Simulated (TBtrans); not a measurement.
# 17 atomic layers of GaAs(001), As-terminated, between Au(100) leads: one junction, two ways to compute it

The conductance of 17 atomic layers of GaAs(001), As-terminated, between Au(100) leads, counted for one cell of the surface net, at zero bias, for electrons of each energy, on one geometry (PBE, SIESTA), by DZP basis; SZP basis. SZ, SZP and DZP are atomic-orbital bases of growing size. To fit on one net, parts of the stack are strained in the plane by up to 2.6 %. Spin–orbit coupling is left out. Both spins are treated alike.

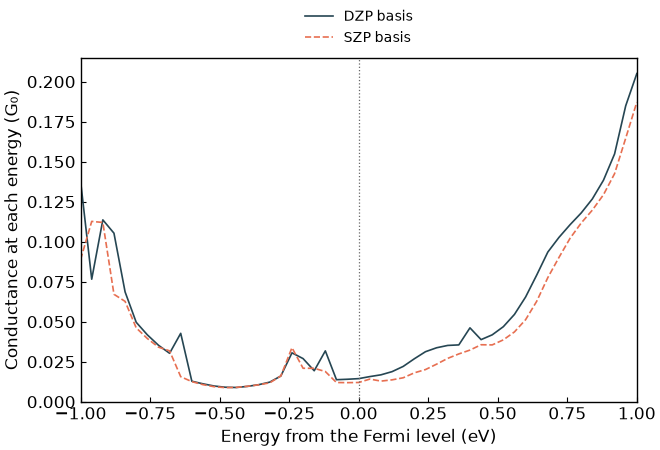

```
      run  conductance at the Fermi level (G₀ = 2e²/h)
DZP basis                                       0.0144
SZP basis                                       0.0120
```

At the Fermi level the conductances lie within 21 % of each other. Over the whole window the curves differ from the first one by 0.01 (root mean square). The largest difference from the first one anywhere in the window is 0.049 G₀. Peaks and dips narrower than the step between energies can be missed or misdrawn. PBE makes the gap of a semiconductor too small, which as a rule lets too much through.

Wall times in the study that this comes from, which may hold more runs than are used here (TBtrans, transmission, PBE, Ga8As9Au26, 43 atoms, k-mesh 6×6×2, transverse mesh 12×12), all on 4 MPI ranks of Arm Neoverse V2, shared host:

| basis | wall time |
| --- | --- |
| DZP | 5.4 min |
| SZP | 1.9 min |

Each time is that of one step. Some steps read the files of earlier runs, which need not all be listed here.
